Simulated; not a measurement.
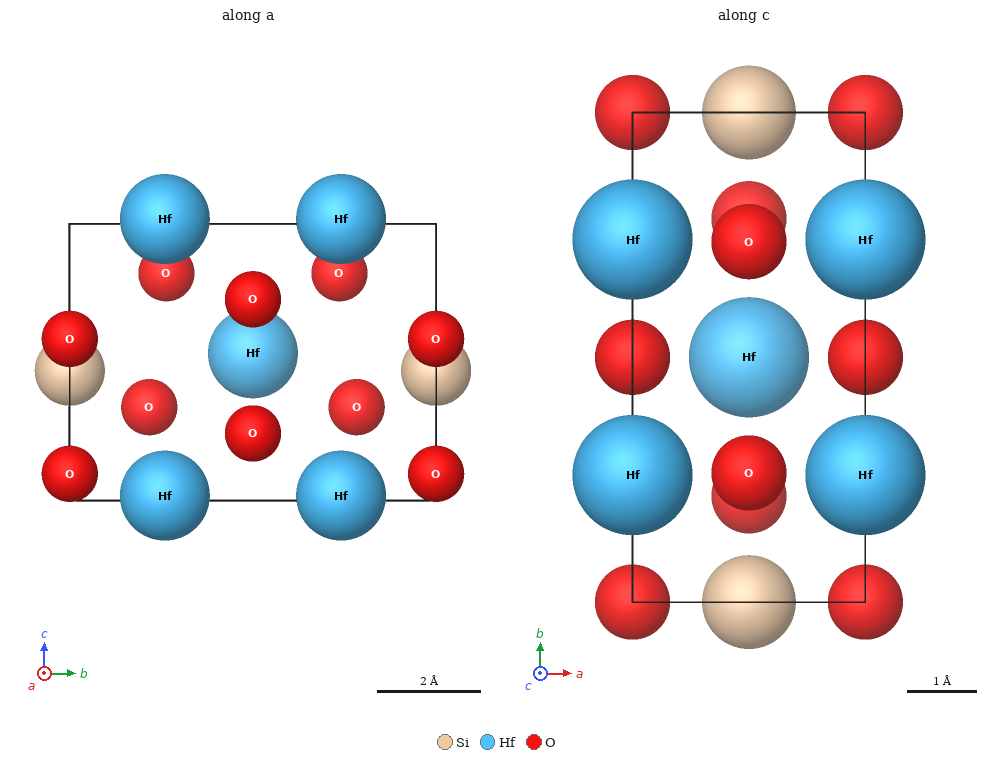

Drawn in the spheres-only manner and seen along the a axis and along the c axis. One conventional unit cell is outlined, and atoms on its boundary appear in each equivalent place.

Hf3SiO8, space group Pmm2 (No. 25), a = 3.39 Å, b = 7.13 Å, c = 5.38 Å, α = 90.00°, β = 90.00°, γ = 90.00°.

Setup: difference of finished runs, DFT, PBE0, plane waves, PAW; a plane-wave cutoff of 420 eV.

Predict the gap.

Answer. An insulator at this level, with a gap of 5.34 eV.

The initial geometry was a structure type filled with these elements by a generator (whether the compound takes this form wasn't checked). Earlier steps of the study may have refined or changed the cell and positions. An electronic-structure calculation with the program was run on it.
